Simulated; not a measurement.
# IrC: which structure is lowest

Which of 2 starting structures gives the lowest energy for IrC? Each is relaxed alike.

Program: an electronic-structure code. Level of theory: DFT PBE, scalar-relativistic, plane waves, PAW. These are calculated values, not measurements.

### Step 1. The starting structure

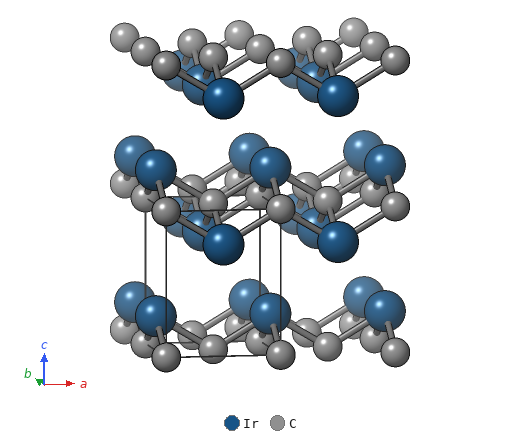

Start, viewed slightly off an axis; iridium blue, carbon grey. 2×2×2 cells are drawn. Atoms on the faces are drawn again on the opposite ones.

Coordinates:

```
Ir C
1.0
     3.25868    0.00000    0.00000
     0.00000    3.25868    0.00000
     0.00000    0.00000    4.11762
Ir C
2 2
Direct
  0.00000 0.50000 0.23510
  0.50000 0.00000 0.76490
  0.00000 0.00000 0.00000
  0.50000 0.50000 0.00000
```

This is candidate A: litharge type (P4/nmm, No. 129).

### Step 2. Quick check of gap, pressure and forces (candidate A)

Input file input.yaml:

```yaml
crystal:
  lattice:
    - [3.2586756858, 0.0, 0.0]
    - [0.0, 3.2586756858, 0.0]
    - [0.0, 0.0, 4.1176200921]
  atoms:
    - { symbol: Ir, position: [0.0, 0.5, 0.2351] }
    - { symbol: Ir, position: [0.5, 0.0, 0.7649] }
    - { symbol: C, position: [0.0, 0.0, 0.0] }
    - { symbol: C, position: [0.5, 0.5, 0.0] }
basis:
  ecutwfc: 420
kpoints:
  mp_grid: { grid: [6, 6, 4] }
hamiltonian:
  xc: pbe
scf:
  occupations: { method: gaussian, width: 0.1 }
  lower_state_search: "off"
output:
  forces: true
  stress: true
  eigenvalues: true
```

The run is started by

```console
> dft run input.yaml --threads 1 --pin off --max-ram 2560MiB --backend cpu --events-out ev --progress --plain --runs-dir out
```

What it wrote (excerpt; [...] marks lines left out):

```text
[...]
SCF converged after 6 iterations
Free energy (F): -24366.725461 eV
[...]
E sigma→0 (E₀):  -24366.718995 eV
Entropy (-TS):   -0.012932 eV (-3.233 meV/atom)
Fermi energy:    19.835232 eV
[...]
--- Forces (eV/Å), atoms counted from 1 ---
  atom   1  Ir     0.00000000     0.00000000     8.92836228
  atom   2  Ir     0.00000000     0.00000000    -8.92836228
  atom   3  C      0.00000000     0.00000000     0.00000000
  atom   4  C      0.00000000     0.00000000    -0.00000000
[...]
--- Stress (GPa, compression-positive) ---
       61.387633       0.000000       0.000000
        0.000000      61.387633       0.000000
        0.000000       0.000000      61.007120
  P = ⅓ Tr σ = 61.2608 GPa (612.608 kbar)
--- Band table (eV; the first three rows and the last of 30) ---
  k-point 0: bands = ["-72.9346", "-72.9175", "-30.0648", "-30.0648", "-29.9422", "-29.9414", "-29.9414", "-29.7279", "3.7923", "7.8123", "10.7418", "11.1050", "11.1050", "12.3901", "16.3511", "16.3511", "16.3721", "17.3837", "18.1732", "18.4821", "20.9471", "21.5725", "21.5725", [...]
[...]
```

It took 0.94 s on 1 thread of Intel Xeon 6975P-C (Granite Rapids), shared host; peak memory 0.34 GiB.

Read-out: pressure 61.3 GPa, largest force 8.93 eV/Å, gap on this mesh none (metal). Stress or forces are large, so a loose relaxation on a coarse mesh comes first.

### Step 3. A loose first relaxation (candidate A)

input.yaml: that of step 2 with these lines changed.

```diff
@@ -23 +23,6 @@
   eigenvalues: true
+relax:
+  adjacent_minimum: "off"
+  f_tol: 0.04
+  max_steps: 70
+  cell: { stress_tol: 0.4 }
```

The run is started by

```console
> dft run input.yaml --threads 1 --pin off --max-ram 2560MiB --backend cpu --events-out ev --progress --plain --runs-dir out
```

What it wrote:

```text
Warning: RAYON_NUM_THREADS=1 ignored (pool sized by the plan → 1); use --threads N
Engine: dft, x86_64-unknown-linux-gnu
Pseudopotentials: kind: paw
Pseudopotential: Ir, paw, valence charge 17, recommended cutoff 420 eV (normal), Ir.paw
Pseudopotential: C, paw, valence charge 4, recommended cutoff 420 eV (normal), C.paw
Functional definition: PBE
  parameter kappa = 0.804
  parameter beta = 0.06672455060314922
  exchange = pbe_x(kappa = kappa, mu = beta*pi^2/3)
  correlation = pbe_c(beta = beta)
Crystal: 4 atoms, lattice volume = 43.725 Å³
Basis set: ecut = 420 eV, 861 PW (Γ), exchange–correlation on 48×48×60 points (8 copies of the dense FFT grid, shifted against one another)
Bands: 26, of which v1, the nominal top of the filled ones, is band 21 counted from 1 (20 counted from 0)
Symmetry: 16 space group operations
Space group: P4/nmm (ITA 129), of the structure as read, at distance tolerance 3.5e-5 Å
k-points: 30 of 144
Non-local potential: Ir, projectors of the file, l = 0: 3, l = 1: 2, l = 2: 2, l = 3: 1
Non-local potential: C, projectors of the file, l = 0: 2, l = 1: 2, l = 2: 1
PAW form: soft (Blöchl's): semilocal exchange-correlation on the pseudo side does not see the compensation charge
PAW one-centre angular grid: Ir, 590 points (default); XC on 64 Gauss nodes
PAW one-centre angular grid: C, 110 points (default); XC on 64 Gauss nodes
Initial density: superposition of atomic densities (neutral atoms: chi_scale 0, normalization atom), corrected by the library's trained network
Initial wavefunctions: pseudopotential atomic-orbital guess
Functional: x = pbe(κ = 0.804, μ = 0.2195149727645171), c = pbe(β = 0.06672455060314922)
SCF iter   1: F=—  HF=-24366.739106 eV  |F-HF|=—  |Δ(HF+E_count)|=         —  Δρ=1.78e-2  dr2=8.39e-2  ethr=1.77e-3  ⟨swp⟩=6.0  Hψ=3157  notcnv=0
preconditioner: auto → Kerker (q_TF=auto, 2.710 Å⁻¹)  [metal: Δε(μ)=0.041 eV  Ē_g=9.778 eV  σ=0.100 eV  W_gap=0.22  n_scr=14 (ndim 8)  ℏωp=28.6 eV  f_vac=0.000  D(μ)=2.75/eV (n_scr^D=28)]
SCF iter   2: F=—  HF=-24366.729719 eV  |F-HF|=—  |Δ(HF+E_count)|=   9.39e-3  Δρ=9.73e-3  dr2=2.89e-2  ethr=2.00e-4  ⟨swp⟩=1.0  Hψ=1020  notcnv=0
SCF iter   3: F=—  HF=-24366.725565 eV  |F-HF|=—  |Δ(HF+E_count)|=   4.15e-3  Δρ=1.09e-3  dr2=6.50e-4  ethr=6.88e-5  ⟨swp⟩=2.3  Hψ=1095  notcnv=0
SCF iter   4: F=—  HF=-24366.725471 eV  |F-HF|=—  |Δ(HF+E_count)|=   9.47e-5  Δρ=2.17e-4  dr2=2.98e-5  ethr=1.55e-6  ⟨swp⟩=2.0  Hψ=1100  notcnv=0
SCF iter   5: F=—  HF=-24366.725461 eV  |F-HF|=—  |Δ(HF+E_count)|=   1.00e-5  Δρ=5.58e-5  dr2=8.69e-7  ethr=7.10e-8  ⟨swp⟩=2.0  Hψ=1102  notcnv=0
SCF iter   6: F=-24366.725461 eV  HF=-24366.725461 eV  |F-HF|=1.84e-8  |Δ(HF+E_count)|=   3.53e-7  Δρ=1.15e-5  dr2=4.12e-8  ethr=2.38e-10  ⟨swp⟩=6.7  Hψ=3213  notcnv=0
SCF 1 converged in 6 iterations: F = -24366.725461 eV  dr2 = 4.12e-8
relax step   1: F+E_penalty+E_count = -24366.72546099 eV  Δ(F+E_penalty+E_count) = +0.000e0 eV  max|allowed force component| = 8.928e0 eV/Å  Δτ_max = 0.0000 Å  P = +61.261 GPa  Ω = 43.725 Å³  (6 SCF iters, dr2 threshold 1.00e-7 eV, accepted)
Crystal: 4 atoms, lattice volume = 44.042 Å³
Initial density: handed on by an earlier stage of this run
Initial wavefunctions: those handed on with the density
SCF iter   1: F=—  HF=-24368.780315 eV  |F-HF|=—  |Δ(HF+E_count)|=         —  Δρ=5.81e-2  dr2=1.58e0  ethr=3.10e-3  ⟨swp⟩=5.9  Hψ=3382  notcnv=0
preconditioner: auto → Resta (q_TF=auto, 2.707 Å⁻¹)  ε∞=11.2  [insulator: Δε(μ)=0.159 eV  Ē_g=8.912 eV  σ=0.100 eV  W_gap=0.72  n_scr=18 (ndim 8)  ℏωp=28.5 eV  f_vac=0.000  D(μ)=0.92/eV (n_scr^D=6)  ε∞_Penn≈11.2]
SCF iter   2: F=—  HF=-24368.550988 eV  |F-HF|=—  |Δ(HF+E_count)|=   2.29e-1  Δρ=2.96e-2  dr2=3.90e-1  ethr=3.10e-3  ⟨swp⟩=2.0  Hψ=1134  notcnv=0  defer=17
preconditioner: auto → Kerker (q_TF=auto, 2.707 Å⁻¹)  [metal: Δε(μ)=0.140 eV  Ē_g=8.853 eV  σ=0.100 eV  W_gap=0.48  n_scr=18 (ndim 8)  ℏωp=28.5 eV  f_vac=0.000  D(μ)=1.09/eV (n_scr^D=6)]
SCF iter   3: F=—  HF=-24368.475086 eV  |F-HF|=—  |Δ(HF+E_count)|=   7.59e-2  Δρ=2.78e-3  dr2=1.43e-3  ethr=9.30e-4  ⟨swp⟩=2.1  Hψ=1293  notcnv=0  defer=17
SCF iter   4: F=—  HF=-24368.475280 eV  |F-HF|=—  |Δ(HF+E_count)|=   1.94e-4  Δρ=4.37e-4  dr2=6.23e-5  ethr=3.40e-6  ⟨swp⟩=2.8  Hψ=1588  notcnv=0  defer=17
SCF iter   5: F=—  HF=-24368.475293 eV  |F-HF|=—  |Δ(HF+E_count)|=   1.27e-5  Δρ=1.01e-4  dr2=3.74e-6  ethr=1.48e-7  ⟨swp⟩=2.6  Hψ=1197  notcnv=0  defer=17
SCF iter   6: F=-24368.475294 eV  HF=-24368.475294 eV  |F-HF|=1.02e-7  |Δ(HF+E_count)|=   1.14e-6  Δρ=2.68e-5  dr2=2.81e-7  ethr=9.52e-10  ⟨swp⟩=7.1  Hψ=3198  notcnv=0
the search or the solves at the SCF's close seem to have found levels that the self-consistency loop had missed (the run counts 2). By its estimate they hold under 1e-12 electrons; where the run keeps them, the occupations were computed again with them
SCF 2 converged in 6 iterations: F = -24368.475294 eV  dr2 = 2.81e-7
relax step   2: F+E_penalty+E_count = -24368.47529408 eV  Δ(F+E_penalty+E_count) = -1.750e0 eV  max|allowed force component| = 6.915e-1 eV/Å  Δτ_max = 0.1882 Å  P = +16.111 GPa  Ω = 44.042 Å³  energy of the carried Pulay correction = -5.853e-4 eV  (6 SCF iters, dr2 threshold 4.00e-7 eV, accepted)
Crystal: 4 atoms, lattice volume = 46.848 Å³
Basis set: ecut = 420 eV, 911 PW (Γ), exchange–correlation on 48×48×60 points (8 copies of the dense FFT grid, shifted against one another)
iter 1 solved again at ethr=2.63e-4 eV; its pass at ethr=3.10e-3 eV (dr2=1.10e-1 eV) is discarded
SCF iter   1: F=—  HF=-24368.639790 eV  |F-HF|=—  |Δ(HF+E_count)|=         —  Δρ=1.29e-2  dr2=1.12e-1  ethr=2.63e-4  ⟨swp⟩=1.0  Hψ=3812  notcnv=0
preconditioner: auto → Kerker (q_TF=auto, 2.679 Å⁻¹)  [metal: Δε(μ)=0.082 eV  Ē_g=8.437 eV  σ=0.100 eV  W_gap=0.44  n_scr=18 (ndim 8)  ℏωp=27.7 eV  f_vac=0.000  D(μ)=1.69/eV (n_scr^D=14)]
SCF iter   2: F=—  HF=-24368.627389 eV  |F-HF|=—  |Δ(HF+E_count)|=   1.24e-2  Δρ=6.63e-3  dr2=3.11e-2  ethr=2.63e-4  ⟨swp⟩=1.1  Hψ=784  notcnv=0
SCF iter   3: F=—  HF=-24368.622440 eV  |F-HF|=—  |Δ(HF+E_count)|=   4.95e-3  Δρ=8.58e-4  dr2=4.74e-4  ethr=7.39e-5  ⟨swp⟩=2.3  Hψ=1049  notcnv=0
SCF iter   4: F=—  HF=-24368.622416 eV  |F-HF|=—  |Δ(HF+E_count)|=   2.35e-5  Δρ=2.05e-4  dr2=1.49e-5  ethr=1.13e-6  ⟨swp⟩=2.0  Hψ=1093  notcnv=0
SCF iter   5: F=—  HF=-24368.622428 eV  |F-HF|=—  |Δ(HF+E_count)|=   1.20e-5  Δρ=3.97e-5  dr2=6.76e-7  ethr=3.55e-8  ⟨swp⟩=2.1  Hψ=1082  notcnv=0
SCF iter   6: F=-24368.622429 eV  HF=-24368.622429 eV  |F-HF|=8.48e-9  |Δ(HF+E_count)|=   4.91e-7  Δρ=9.16e-6  dr2=6.01e-8  ethr=9.52e-10  ⟨swp⟩=5.1  Hψ=3064  notcnv=0
SCF 3 converged in 6 iterations: F = -24368.622429 eV  dr2 = 6.01e-8
relax step   3: F+E_penalty+E_count = -24368.62242890 eV  Δ(F+E_penalty+E_count) = -1.471e-1 eV  max|allowed force component| = 8.058e-2 eV/Å  Δτ_max = 0.0256 Å  P = -0.304 GPa  Ω = 46.848 Å³  energy of the carried Pulay correction = -5.586e-3 eV  (6 SCF iters, dr2 threshold 4.00e-7 eV, accepted)
[... 13 lines left out ...]
relax step   4: F+E_penalty+E_count = -24368.62796415 eV  Δ(F+E_penalty+E_count) = -5.535e-3 eV  max|allowed force component| = 7.305e-2 eV/Å  Δτ_max = 0.0132 Å  P = -1.091 GPa  Ω = 47.292 Å³  energy of the carried Pulay correction = -6.350e-3 eV  (6 SCF iters, dr2 threshold 4.00e-7 eV, accepted)
[... 12 lines left out ...]
relax step   5: F+E_penalty+E_count = -24368.64218919 eV  Δ(F+E_penalty+E_count) = -1.423e-2 eV  max|allowed force component| = 8.047e-2 eV/Å  Δτ_max = 0.0051 Å  P = -1.308 GPa  Ω = 47.407 Å³  energy of the carried Pulay correction = -6.546e-3 eV  (6 SCF iters, dr2 threshold 4.00e-7 eV, accepted)
[... 12 lines left out ...]
relax step   6: F+E_penalty+E_count = -24368.64485605 eV  Δ(F+E_penalty+E_count) = -2.667e-3 eV  max|allowed force component| = 5.909e-2 eV/Å  Δτ_max = 0.0077 Å  P = -0.427 GPa  Ω = 47.038 Å³  energy of the carried Pulay correction = -5.914e-3 eV  (6 SCF iters, dr2 threshold 4.00e-7 eV, accepted)
[... 12 lines left out ...]
relax step   7: F+E_penalty+E_count = -24368.64569428 eV  Δ(F+E_penalty+E_count) = -8.382e-4 eV  max|allowed force component| = 2.156e-2 eV/Å  Δτ_max = 0.0004 Å  P = +0.178 GPa  Ω = 46.947 Å³  energy of the carried Pulay correction = -5.757e-3 eV  (6 SCF iters, dr2 threshold 4.00e-7 eV, accepted)
[... 11 lines left out ...]
relax step   8: F+E_penalty+E_count = -24368.65525718 eV  Δ(F+E_penalty+E_count) = -9.563e-3 eV  max|allowed force component| = 2.141e-2 eV/Å  Δτ_max = 0.0000 Å  P = +0.424 GPa  Ω = 46.947 Å³  stress off target by 8.31e-1 GPa  SCF on the basis re-selected at this cell (its energy is not comparable with the rows above)  (6 SCF iters)
[... 14 lines left out ...]
relax step   9: F+E_penalty+E_count = -24368.65541262 eV  Δ(F+E_penalty+E_count) = -1.554e-4 eV  max|allowed force component| = 1.863e-3 eV/Å  Δτ_max = 0.0015 Å  P = +0.004 GPa  Ω = 47.049 Å³  energy of the carried Pulay correction = -1.979e-4 eV  (6 SCF iters, dr2 threshold 4.00e-7 eV, accepted)
iter 1 solved again at ethr=1.80e-7 eV; its pass at ethr=3.10e-3 eV (dr2=7.57e-5 eV) is discarded
SCF iter   1: F=—  HF=-24368.655599 eV  |F-HF|=—  |Δ(HF+E_count)|=         —  Δρ=6.63e-5  dr2=6.15e-8  ethr=1.80e-7  ⟨swp⟩=3.0  Hψ=4893  notcnv=0
preconditioner: auto → none  [insulator: Δε(μ)=0.143 eV  Ē_g=8.491 eV  σ=0.100 eV  W_gap=0.65  n_scr=14 (ndim 8)  ℏωp=27.6 eV  f_vac=0.000  D(μ)=1.05/eV (n_scr^D=6)  ε∞_Penn≈11.6]
SCF iter   2: F=—  HF=-24368.655613 eV  |F-HF|=—  |Δ(HF+E_count)|=   1.46e-5  Δρ=3.31e-5  dr2=1.37e-8  ethr=1.46e-10  ⟨swp⟩=2.5  Hψ=1386  notcnv=0
iter 3 did not close the SCF: its close was put off for the readings that it lacked (scf_convergence_deferred on its scf_iter line)
SCF iter   3: F=-24368.655616 eV  HF=-24368.655616 eV  |F-HF|=1.63e-8  |Δ(HF+E_count)|=   2.33e-6  Δρ=3.07e-6  dr2=1.65e-9  ethr=3.25e-11  ⟨swp⟩=2.6  Hψ=1225  notcnv=0
iter 4 did not close the SCF: its close was put off for the readings that it lacked (scf_convergence_deferred on its scf_iter line)
SCF iter   4: F=-24368.655616 eV  HF=-24368.655616 eV  |F-HF|=1.67e-10  |Δ(HF+E_count)|=   1.71e-8  Δρ=4.81e-7  dr2=1.16e-10  ethr=3.93e-12  ⟨swp⟩=2.0  Hψ=1159  notcnv=0
iter 5 did not close the SCF: its close was put off for the readings that it lacked (scf_convergence_deferred on its scf_iter line)
SCF iter   5: F=-24368.655616 eV  HF=-24368.655616 eV  |F-HF|=1.09e-11  |Δ(HF+E_count)|=  2.18e-10  Δρ=1.34e-7  dr2=3.95e-12  ethr=1.00e-12  ⟨swp⟩=1.9  Hψ=952  notcnv=0
SCF iter   6: F=-24368.655616 eV  HF=-24368.655616 eV  |F-HF|=0.00e0  |Δ(HF+E_count)|=  2.91e-11  Δρ=1.71e-8  dr2=1.59e-13  ethr=1.00e-12  ⟨swp⟩=1.0  Hψ=1680  notcnv=0
SCF 10 converged in 6 iterations: F = -24368.655616 eV  dr2 = 1.59e-13
relax step  10: F+E_penalty+E_count = -24368.65561565 eV  Δ(F+E_penalty+E_count) = -2.030e-4 eV  max|allowed force component| = 1.867e-3 eV/Å  Δτ_max = 0.0000 Å  P = +0.003 GPa  Ω = 47.049 Å³  stress off target by 2.87e-2 GPa  SCF on the basis re-selected at this cell (its energy is not comparable with the rows above)  (6 SCF iters)
basis re-selected at this cell: Δ(F+E_penalty+E_count) = -2.030e-4 eV, ΔP = -0.001 GPa vs the last step (what re-selecting the basis moved, of the pressure what is left beyond the Pulay correction that the steps carried, after the strain that the cell walked since its last selection, with what the two solves' SCF thresholds leave and, on support functions, any second-order correction that the steps lacked; it is no measure of the basis error at this ecutwfc). This SCF's stress stands 2.87e-2 GPa from its target on what of the cell is left free (relax.cell.stress_tol is 4.00e-1 GPa) and its largest allowed force component is 1.87e-3 eV/Å (relax.f_tol is 4.00e-2 eV/Å): within both
SCF converged after 6 iterations
Free energy (F): -24368.655616 eV
Harris-Foulkes:  -24368.655616 eV  (|F-HF|=0.00e0)
Internal energy: -24368.650361 eV  (E = F + TS)
E sigma→0 (E₀):  -24368.652988 eV
Entropy (-TS):   -0.005255 eV (-1.314 meV/atom)
Fermi energy:    17.961713 eV
--- Per-component energies (eV) ---
  E_band       = -341.720051
  E_kinetic    = 1417.865484
  E_local      = -3066.583915  (includes V_loc(G=0)·N_el)
  E_nonlocal   = 200.076316
  E_hartree    = 1149.685946
  E_xc         = -629.607700
  E_vxc        = -716.119850  (∫ρ·V_xc dr)
  E_paw        = -18644.558277  (= ΣΔE_a)
  E_vpaw       = -476.330100  (= ΣTr[D̂ρ^β])
  E_aug_tail   = 0.000109  (compensation charges beyond the density's cutoff)
  E_ewald      = -4795.528324
  E_smearing   = -0.005255  (= −TS)
  E_closure    = -0.000000  (closes the sum)
  Σ components = -24368.655616   (vs F -24368.655616, Δ=0.00e0)
--- Forces (eV/Å), atoms counted from 1 ---
  atom   1  Ir     0.00000000     0.00000000    -0.00186677
  atom   2  Ir     0.00000000     0.00000000     0.00186677
  atom   3  C      0.00000000     0.00000000     0.00000000
  atom   4  C      0.00000000     0.00000000    -0.00000000
  max |Σ_I F_I| component: 0.00e0 eV/Å
--- Stress (GPa, compression-positive) ---
       -0.010335       0.000000       0.000000
        0.000000      -0.010335       0.000000
        0.000000       0.000000       0.028679
  P = ⅓ Tr σ = 0.0027 GPa (0.027 kbar)
--- Band table (eV; the first three rows and the last of 30) ---
  k-point 0: bands = ["-74.4645", "-74.4547", "-31.4238", "-31.4238", "-31.4155", "-31.3528", "-31.3528", "-31.2715", "2.8374", "8.0189", "10.2748", "10.6367", "10.6367", "11.8407", "14.7141", "15.5168", "15.5168", "15.6416", "16.5271", "17.0512", "17.5973", "19.0952", "19.2094", "19.2094", "22.7989", "22.7989"]
  k-point 1: bands = ["-74.4635", "-74.4558", "-31.4148", "-31.4148", "-31.3954", "-31.3619", "-31.3619", "-31.2930", "3.0494", "8.1573", "9.7969", "10.7121", "10.7121", "11.4539", "14.2340", "14.8483", "14.8483", "15.8212", "16.0922", "16.8228", "19.4797", "19.7935", "20.5031", "20.5031", "22.8533", "22.8533"]
  k-point 2: bands = ["-74.4619", "-74.4573", "-31.4001", "-31.4001", "-31.3766", "-31.3766", "-31.3529", "-31.3368", "3.2897", "8.3216", "9.2485", "10.7980", "10.7980", "11.0691", "14.3414", "14.3414", "14.3520", "15.5270", "16.2045", "16.3914", "20.6068", "21.1503", "22.3020", "22.3020", "22.4667", "22.4667"]
  k-point 29: bands = ["-74.4567", "-74.4567", "-31.4614", "-31.4614", "-31.4298", "-31.4298", "-31.3334", "-31.3334", "6.2115", "6.2115", "10.0080", "10.0080", "13.5190", "13.5190", "14.5359", "14.5359", "15.5642", "15.5642", "15.6117", "15.6117", "17.4909", "17.4909", "20.0564", "20.0564", "23.9259", "23.9259"]
--- Relaxed structure (8 steps of the walk, 8 accepted, 2 SCFs on fresh bases) ---
  F+E_penalty+E_count = -24368.65561565 eV   max|allowed force component| = 1.867e-3 eV/Å   (the final SCF, on the basis selected at the relaxed cell)
  cell:  # Å, volume = 47.0489 Å³
    - [3.269842069398573, 8.684538155865966e-34, 0.0]
    - [8.684538155865966e-34, 3.269842069398573, 0.0]
    - [0.0, 0.0, 4.400438173499282]
  atoms:
    - { symbol: Ir, position: [-7.387701823088973e-36, 0.5, 0.2717256681404065] }
    - { symbol: Ir, position: [0.5, -9.234627278861233e-36, 0.7282743318595933] }
    - { symbol: C, position: [5.147557589468029e-85, 5.5407763673167475e-36, 7.015933602333642e-34] }
    - { symbol: C, position: [0.5, 0.5, -4.677289068222428e-35] }
```

It took 11 s on 1 thread of Intel Xeon 6975P-C (Granite Rapids), shared host; peak memory 0.37 GiB.

Step by step:

```
step  E - E(step 1) (eV/cell)  largest force component (eV/Å)  pressure (GPa)  volume (Å³)
   1                   0.0000                          8.9284           61.26        43.72
   2                  -1.7498                          0.6915           16.11        44.04
   3                  -1.8970                          0.0806           -0.30        46.85
   4                  -1.9025                          0.0730           -1.09        47.29
   5                  -1.9167                          0.0805           -1.31        47.41
   6                  -1.9194                          0.0591           -0.43        47.04
   7                  -1.9202                          0.0216            0.18        46.95
   8                  -1.9298                          0.0214            0.42        46.95
   9                  -1.9300                          0.0019            0.00        47.05
  10                  -1.9302                          0.0019            0.00        47.05
```

Step 1 is the start. Steps 8, 10 each repeat the geometry before them on a plane-wave basis chosen anew, so the energy can jump there without any move.

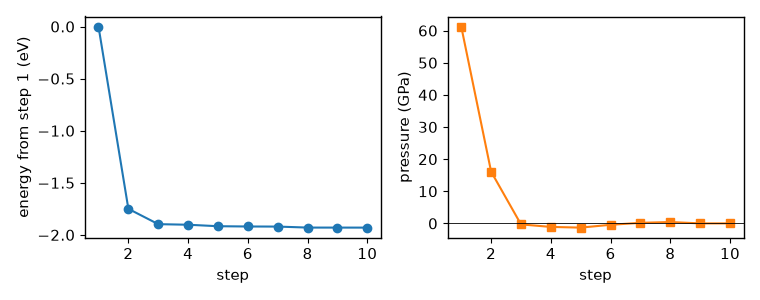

Energy and pressure along the relaxation.

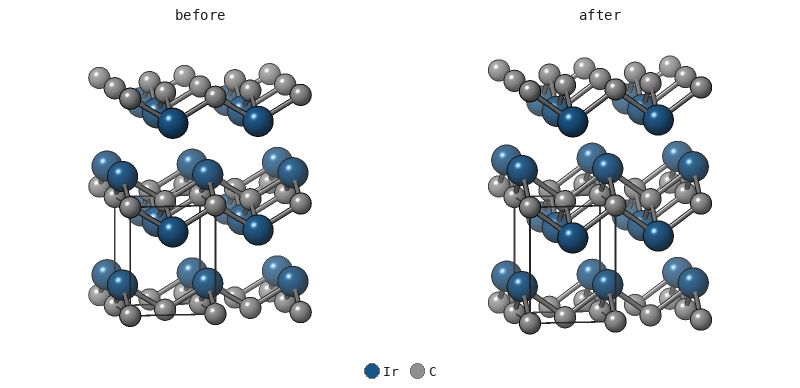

The structure before (left) and after (right) the relaxation, drawn at the same scale.

|  | before | after | change |
| --- | --- | --- | --- |
| a (Å) | 3.259 | 3.270 | +0.3 % |
| b (Å) | 3.259 | 3.270 | +0.3 % |
| c (Å) | 4.118 | 4.400 | +6.9 % |
| volume (Å³/atom) | 10.93 | 11.76 | +7.6 % |
| shortest distance (Å) | 1.895 | 2.026 | +6.9 % |
| space group (0.01 Å) | P4/nmm | P4/nmm | same |

Forces and stress were held to the start's 16 operations: a distortion of lower symmetry was not tested.

(Part 1 of 4 ends here.)
